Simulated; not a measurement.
## CH4FNSi: nudged elastic band

CH4FNSi, computed with RKS B3LYP/def2-SVP.

It belongs to a series of runs on one base structure; here: band between the two ends. Figures and captions count atoms from 1; the log counts them from 0 in places.

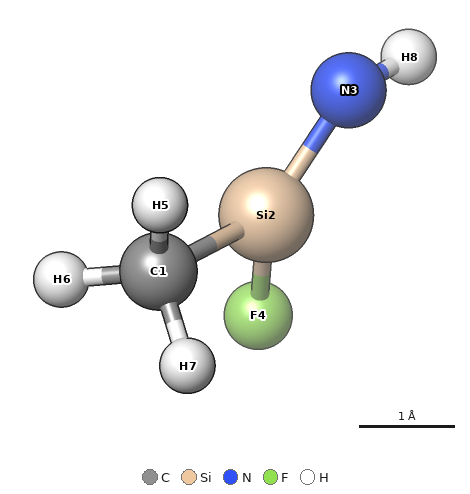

Fig. 1: The input geometry (ball-and-stick view, seen at a tilt; atoms are numbered from 1 in the order of the input). Bond lengths as drawn: C–H 1.10 Å, C–Si 1.85 Å, F–Si 1.63 Å, H–N 1.02 Å and N–Si 1.59 Å.

Input file:
```yaml
crystal:
  periodic: [false, false, false]
  atoms:
    - { symbol: C, position_ang: [-0.244561, 1.09733, -0.417394] }
    - { symbol: Si, position_ang: [-0.041101, -0.663458, 0.120976] }
    - { symbol: "N", position_ang: [1.146125, -1.165094, 1.047667] }
    - { symbol: F, position_ang: [-1.268158, -1.518432, -0.521808] }
    - { symbol: H, position_ang: [0.575746, 1.707594, -0.015768] }
    - { symbol: H, position_ang: [-0.247349, 1.165786, -1.51676] }
    - { symbol: H, position_ang: [-1.206392, 1.498022, -0.059768] }
    - { symbol: H, position_ang: [1.2857, -2.121749, 1.362846] }
basis:
  gaussian: { orbitals: def2-SVP }
hamiltonian:
  xc: b3lyp
neb:
  order_check: false
  images: 5
  f_tol: 0.05
  max_iterations: 55
  final_atoms:
    - { symbol: C, position_ang: [-0.2334178, 1.04656097, -0.36670648] }
    - { symbol: Si, position_ang: [-0.05195486, -0.78248864, -0.02241497] }
    - { symbol: "N", position_ang: [0.71924951, -1.68730423, 1.034546] }
    - { symbol: F, position_ang: [-0.94289158, -1.55049485, -1.1339053] }
    - { symbol: H, position_ang: [0.75806042, 1.50684376, -0.50247643] }
    - { symbol: H, position_ang: [-0.83926081, 1.22023357, -1.26800167] }
    - { symbol: H, position_ang: [-0.71535132, 1.54291059, 0.49084157] }
    - { symbol: H, position_ang: [1.30557644, -1.29626218, 1.76810829] }
  initial_path:
    images:
      - { positions_ang: [[-0.244561, 1.09733, -0.417394], [-0.041101, -0.663458, 0.120976], [1.146125, -1.165094, 1.047667], [-1.268158, -1.518432, -0.521808], [0.575746, 1.707594, -0.015768], [-0.247349, 1.165786, -1.51676], [-1.206392, 1.498022, -0.059768], [1.2857, -2.121749, 1.362846]] }
      - { positions_ang: [[-0.24181496, 1.07714325, -0.40709819], [-0.08217299, -0.7006994, 0.10897507], [0.95707035, -1.22320316, 1.1624277], [-1.17393448, -1.52523695, -0.71031862], [0.638966, 1.62044664, -0.16983957], [-0.41746795, 1.17303374, -1.45459631], [-1.05295825, 1.53550311, 0.0875362], [1.37232228, -1.95698823, 1.38290473]] }
      - { positions_ang: [[-0.23906893, 1.0569565, -0.39680239], [-0.12324498, -0.7379408, 0.09697414], [0.76801569, -1.28131232, 1.2771884], [-1.07971096, -1.5320419, -0.89882925], [0.702186, 1.53329927, -0.32391114], [-0.58758689, 1.18028148, -1.39243262], [-0.89952449, 1.57298421, 0.2348404], [1.45894456, -1.79222746, 1.40296345]] }
      - { positions_ang: [[-0.23632289, 1.03676975, -0.38650658], [-0.16431696, -0.77518219, 0.08497321], [0.57896104, -1.33942148, 1.39194911], [-0.98548744, -1.53884685, -1.08733987], [0.765406, 1.44615191, -0.4779827], [-0.75770584, 1.18752922, -1.33026894], [-0.74609074, 1.61046532, 0.38214459], [1.54556684, -1.62746669, 1.42302218]] }
      - { positions_ang: [[-0.23535453, 1.04003349, -0.37990655], [-0.12686293, -0.77761768, 0.04917715], [0.62572386, -1.45538239, 1.27281474], [-0.97128882, -1.54272951, -1.10286168], [0.76295747, 1.46638253, -0.48614728], [-0.78489083, 1.19843067, -1.30951318], [-0.73584427, 1.58794708, 0.41837692], [1.46557004, -1.51706518, 1.53805088]] }
      - { positions_ang: [[-0.23438616, 1.04329723, -0.37330652], [-0.08940889, -0.78005316, 0.01338109], [0.67248668, -1.57134331, 1.15368037], [-0.9570902, -1.54661218, -1.11838349], [0.76050895, 1.48661314, -0.49431186], [-0.81207582, 1.20933212, -1.28875743], [-0.72559779, 1.56542883, 0.45460925], [1.38557324, -1.40666368, 1.65307958]] }
      - { positions_ang: [[-0.2334178, 1.04656097, -0.36670648], [-0.05195486, -0.78248864, -0.02241497], [0.71924951, -1.68730423, 1.034546], [-0.94289158, -1.55049485, -1.1339053], [0.75806042, 1.50684376, -0.50247643], [-0.83926081, 1.22023357, -1.26800167], [-0.71535132, 1.54291059, 0.49084157], [1.30557644, -1.29626218, 1.76810829]] }
```

Launched with:
```bash
dft run input.yaml --threads 1 --pin off --max-ram 2048MiB --backend cpu --events-out ev --progress --plain --runs-dir out
```

Log:
```
Engine: dft, x86_64-unknown-linux-gnu
Functional definition: B3LYP
  parameter a0 = 0.2
  parameter ax = 0.72
  parameter ac = 0.81
  exchange = (1 - a0 - ax)*slater_x + ax*b88_x + a0*exact_x
  correlation = (1 - ac)*vwn_rpa_c + ac*lyp_c
844 factors; integrals over basis functions are off by at most 3.9e-4 eV
mean field evaluation 1: about -13168.1473 eV, gradient 7.9e1 eV
mean field evaluation 2: about -13122.7242 eV, gradient 1.4e2 eV
mean field evaluation 4: about -13181.4662 eV, gradient 9.2e0 eV
mean field evaluation 8: about -13181.6438 eV, gradient 3.9e-1 eV
mean field evaluation 16: about -13181.6442 eV, gradient 1.7e-5 eV
mean field -13181.64418156 eV, -484.4164888331 hartree, gradient 1.7e-5 eV, S^2 0.000000; 0 other end points of the search recorded, 0 dependent functions left out
the calculation of the forces begins
reference -13181.64441007 eV, -484.4164972306 hartree; 20, 20 occupied and 60, 60 virtual orbitals, 844 factors
844 factors; integrals over basis functions are off by at most 5.4e-4 eV
mean field evaluation 32: about -13181.4890 eV, gradient 6.0e-5 eV
mean field -13181.48902772 eV, -484.4107870345 hartree, gradient 6.0e-5 eV, S^2 0.000000; 0 other end points of the search recorded, 0 dependent functions left out
[... from here on the field's lines of each further geometry are left out, up to the last ...]
NEB iter   1: max|band force component| = 8.965e0 eV/Å  barrier→ = 1.1152 eV  barrier← = 0.9600 eV  Δτ_max = 0.2000 Å  (182 SCF iters)
NEB iter   2: max|band force component| = 9.625e-1 eV/Å  barrier→ = 0.4636 eV  barrier← = 0.3085 eV  Δτ_max = 0.0974 Å  (154 SCF iters)
NEB iter   3: max|band force component| = 7.984e-1 eV/Å  barrier→ = 0.3724 eV  barrier← = 0.2172 eV  Δτ_max = 0.1053 Å  (145 SCF iters)
NEB iter   4: max|band force component| = 8.970e-1 eV/Å  barrier→ = 0.3676 eV  barrier← = 0.2124 eV  Δτ_max = 0.0543 Å  (137 SCF iters)
NEB iter   5: max|band force component| = 6.872e-1 eV/Å  barrier→ = 0.3209 eV  barrier← = 0.1657 eV  Δτ_max = 0.1087 Å  (134 SCF iters)
NEB iter   6: max|band force component| = 4.904e-1 eV/Å  barrier→ = 0.2584 eV  barrier← = 0.1033 eV  CI = image 3  Δτ_max = 0.1921 Å  (137 SCF iters)
NEB iter   7: max|band force component| = 4.639e-1 eV/Å  barrier→ = 0.2512 eV  barrier← = 0.0961 eV  CI = image 3  Δτ_max = 0.1062 Å  (136 SCF iters)
NEB iter   8: max|band force component| = 3.552e-1 eV/Å  barrier→ = 0.2264 eV  barrier← = 0.0713 eV  CI = image 3  Δτ_max = 0.2000 Å  (137 SCF iters)
NEB iter   9: max|band force component| = 4.964e-1 eV/Å  barrier→ = 0.2401 eV  barrier← = 0.0849 eV  CI = image 3  Δτ_max = 0.0896 Å  (140 SCF iters)
NEB iter  10: max|band force component| = 3.784e-1 eV/Å  barrier→ = 0.2158 eV  barrier← = 0.0607 eV  CI = image 3  Δτ_max = 0.0642 Å  (137 SCF iters)
NEB iter  11: max|band force component| = 1.314e-1 eV/Å  barrier→ = 0.2152 eV  barrier← = 0.0601 eV  CI = image 3  Δτ_max = 0.0823 Å  (127 SCF iters)
NEB iter  12: max|band force component| = 1.384e-1 eV/Å  barrier→ = 0.2154 eV  barrier← = 0.0602 eV  CI = image 3  Δτ_max = 0.0411 Å  (129 SCF iters)
NEB iter  13: max|band force component| = 8.632e-2 eV/Å  barrier→ = 0.2152 eV  barrier← = 0.0600 eV  CI = image 3  Δτ_max = 0.0412 Å  (130 SCF iters)
NEB iter  14: max|band force component| = 5.266e-2 eV/Å  barrier→ = 0.2149 eV  barrier← = 0.0597 eV  CI = image 3  Δτ_max = 0.0822 Å  (129 SCF iters)
NEB iter  15: max|band force component| = 7.118e-2 eV/Å  barrier→ = 0.2146 eV  barrier← = 0.0594 eV  CI = image 3  Δτ_max = 0.0411 Å  (128 SCF iters)
NEB iter  16: max|band force component| = 7.367e-2 eV/Å  barrier→ = 0.2145 eV  barrier← = 0.0594 eV  CI = image 3  Δτ_max = 0.0412 Å  (128 SCF iters)
NEB iter  17: max|band force component| = 1.544e-1 eV/Å  barrier→ = 0.2147 eV  barrier← = 0.0595 eV  CI = image 3  Δτ_max = 0.0206 Å  (129 SCF iters)
NEB iter  18: max|band force component| = 6.142e-2 eV/Å  barrier→ = 0.2144 eV  barrier← = 0.0593 eV  CI = image 3  Δτ_max = 0.0412 Å  (130 SCF iters)
NEB iter  19: max|band force component| = 7.142e-2 eV/Å  barrier→ = 0.2144 eV  barrier← = 0.0593 eV  CI = image 3  Δτ_max = 0.0206 Å  (120 SCF iters)
NEB iter  20: max|band force component| = 6.040e-2 eV/Å  barrier→ = 0.2144 eV  barrier← = 0.0592 eV  CI = image 3  Δτ_max = 0.0206 Å  (113 SCF iters)
the calculation of the forces begins
reference -13181.51450445 eV, -484.4117232871 hartree; 20, 20 occupied and 60, 60 virtual orbitals, 844 factors
844 factors; integrals over basis functions are off by at most 3.9e-4 eV
mean field -13181.42978337 eV, -484.4086098450 hartree, gradient 3.6e-5 eV, S^2 0.000000; 1 other end points of the search recorded, 0 dependent functions left out
the calculation of the forces begins
reference -13181.43001442 eV, -484.4086183359 hartree; 20, 20 occupied and 60, 60 virtual orbitals, 844 factors
NEB iter  21: max|band force component| = 3.814e-2 eV/Å  barrier→ = 0.2144 eV  barrier← = 0.0592 eV  CI = image 3  Δτ_max = 0.0000 Å  (238 SCF iters)
```

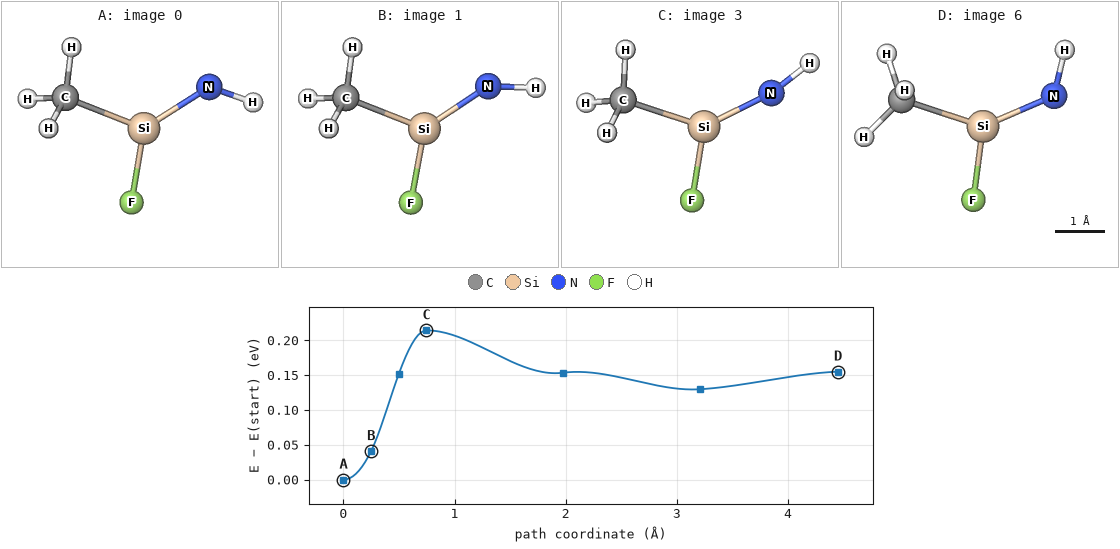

Fig. 2: Images of the last band (counted from 0; ball-and-stick, seen at a tilt) above the energy along the path; the line is a cubic interpolation that uses the forces. The highest image is number 3, 0.214 eV above the start and 0.059 eV above the end (the climbing image); the end lies 0.155 eV above the start. The path is 4.45 Å long. The band converged in 21 iterations.

```
Total energy: -13181.43001442 eV, -484.4086183359 hartree
Atom 0 at    -0.232893     1.081543    -0.415247 Å, force    -0.000123     0.000127     0.000338 eV/Å
Atom 1 at    -0.112229    -0.703252     0.095548 Å, force    -0.000673    -0.001212     0.000274 eV/Å
Atom 2 at     0.901360    -1.492373     0.953848 Å, force     0.001075     0.001501    -0.000789 eV/Å
Atom 3 at    -1.406131    -1.412887    -0.582566 Å, force    -0.000003     0.000412     0.000418 eV/Å
Atom 4 at     0.611825     1.658732    -0.015420 Å, force    -0.000123    -0.000032     0.000233 eV/Å
Atom 5 at    -0.242961     1.159851    -1.514241 Å, force     0.000448    -0.000012    -0.000144 eV/Å
Atom 6 at    -1.177508     1.514796    -0.048861 Å, force    -0.000120    -0.000062    -0.000491 eV/Å
Atom 7 at     1.658547    -1.806410     1.526930 Å, force    -0.000480    -0.000720     0.000161 eV/Å
Dipole moment:     0.113755     0.503872    -0.047279 e Å
this run last wrote the band of iteration 21 to [file]
```

The last band as extended XYZ (Å, eV, eV/Å):
```
8
Properties=species:S:1:pos:R:3:forces:R:3 image=0 energy=-13181.64418
C    -0.2446    1.0973   -0.4174    0.0011   0.0103  -0.0029
Si   -0.0411   -0.6635    0.1210    0.0050  -0.0078   0.0079
N     1.1461   -1.1651    1.0477   -0.0016   0.0020  -0.0022
F    -1.2682   -1.5184   -0.5218   -0.0018   0.0003  -0.0014
H     0.5757    1.7076   -0.0158    0.0035  -0.0029   0.0049
H    -0.2473    1.1658   -1.5168   -0.0033  -0.0027  -0.0010
H    -1.2064    1.4980   -0.0598   -0.0025  -0.0008  -0.0032
H     1.2857   -2.1217    1.3628   -0.0005   0.0017  -0.0021
8
Properties=species:S:1:pos:R:3:forces:R:3 image=1 energy=-13181.60325
C    -0.2440    1.0829   -0.4135   -0.0058   0.0025  -0.0044
Si   -0.0907   -0.6937    0.0959    0.0259   0.0119   0.0175
N     1.0812   -1.2021    1.0098    0.1334   0.1790   0.0468
F    -1.3460   -1.4827   -0.5769    0.0521  -0.0566   0.0480
H     0.5921    1.6563    0.0088   -0.0080   0.0046  -0.0060
H    -0.2348    1.1733   -1.5111   -0.0065  -0.0026  -0.0052
H    -1.1962    1.5064   -0.0567   -0.0077  -0.0031  -0.0042
H     1.4384   -2.0404    1.4436   -0.1834  -0.1356  -0.0925
8
Properties=species:S:1:pos:R:3:forces:R:3 image=2 energy=-13181.49254
C    -0.2414    1.0805   -0.4117   -0.0115  -0.0056  -0.0054
Si   -0.1101   -0.7046    0.0852   -0.0013   0.0002   0.0014
N     0.9906   -1.3257    0.9778    0.1680   0.3098   0.0397
F    -1.3810   -1.4446   -0.6093    0.0084  -0.0490   0.0167
H     0.5948    1.6541    0.0104   -0.0072  -0.0175  -0.0005
H    -0.2327    1.1730   -1.5093   -0.0080   0.0004  -0.0069
H    -1.1932    1.5059   -0.0558   -0.0084  -0.0001  -0.0060
H     1.5730   -1.9387    1.5127   -0.1399  -0.2382  -0.0390
8
Properties=species:S:1:pos:R:3:forces:R:3 image=3 energy=-13181.42978
C    -0.2329    1.0815   -0.4152   -0.0001   0.0001   0.0003
Si   -0.1122   -0.7033    0.0955   -0.0007  -0.0012   0.0003
N     0.9014   -1.4924    0.9538    0.0011   0.0015  -0.0008
F    -1.4061   -1.4129   -0.5826    0.0000   0.0004   0.0004
H     0.6118    1.6587   -0.0154   -0.0001   0.0000   0.0002
H    -0.2430    1.1599   -1.5142    0.0004   0.0000  -0.0001
H    -1.1775    1.5148   -0.0489   -0.0001  -0.0001  -0.0005
H     1.6585   -1.8064    1.5269   -0.0005  -0.0007   0.0002
8
Properties=species:S:1:pos:R:3:forces:R:3 image=4 energy=-13181.49058
C    -0.2057    1.0335   -0.3710   -0.0011  -0.0010  -0.0079
Si   -0.2027   -0.7596    0.1500    0.0162  -0.0088   0.0071
N     0.8605   -1.7388    0.8255    0.0015   0.0579  -0.0034
F    -1.6506   -1.3715   -0.2320    0.0124   0.0015  -0.0116
H     0.3245    1.6408    0.3782   -0.0068   0.0194  -0.0075
H     0.3307    1.1418   -1.3283   -0.0318   0.0021  -0.0053
H    -1.2305    1.4126   -0.4974    0.0013   0.0066   0.0047
H     1.7738   -1.3588    1.0750    0.0083  -0.0778   0.0240
8
Properties=species:S:1:pos:R:3:forces:R:3 image=5 energy=-13181.51428
C    -0.2089    1.0454   -0.3733    0.0000  -0.0001  -0.0001
Si   -0.1172   -0.7657    0.0621   -0.0015  -0.0009   0.0002
N     0.8040   -1.7097    0.9519    0.0007   0.0001  -0.0013
F    -1.3527   -1.4620   -0.7179   -0.0017   0.0013   0.0044
H     0.6673    1.5916    0.0042   -0.0020   0.0008   0.0043
H    -0.2736    1.1683   -1.4663    0.0054  -0.0005  -0.0002
H    -1.1198    1.4863    0.0640   -0.0027  -0.0005  -0.0045
H     1.6009   -1.3541    1.4753    0.0019  -0.0004  -0.0028
8
Properties=species:S:1:pos:R:3:forces:R:3 image=6 energy=-13181.48903
C    -0.2334    1.0466   -0.3667    0.0029  -0.0087   0.0040
Si   -0.0520   -0.7825   -0.0224    0.0104   0.0000  -0.0053
N     0.7192   -1.6873    1.0345   -0.0030   0.0031  -0.0068
F    -0.9429   -1.5505   -1.1339   -0.0048   0.0008   0.0044
H     0.7581    1.5068   -0.5025   -0.0044  -0.0002   0.0044
H    -0.8393    1.2202   -1.2680    0.0025  -0.0023   0.0043
H    -0.7154    1.5429    0.4908   -0.0018   0.0055  -0.0061
H     1.3056   -1.2963    1.7681   -0.0019   0.0017   0.0011
```

Results in brief:

```json
{"quantity": "outcome", "value": "converged"}
{"quantity": "highest image above the start", "value": "0.214 eV"}
{"quantity": "highest image above the end", "value": "0.059 eV"}
{"quantity": "hardware", "value": "1 thread of an x86-64 CPU, shared host"}
{"quantity": "wall time", "value": "5.3 min"}
{"quantity": "peak memory", "value": "0.17 GiB"}
```

Whether the highest image is a saddle point, and of what order, was not checked.
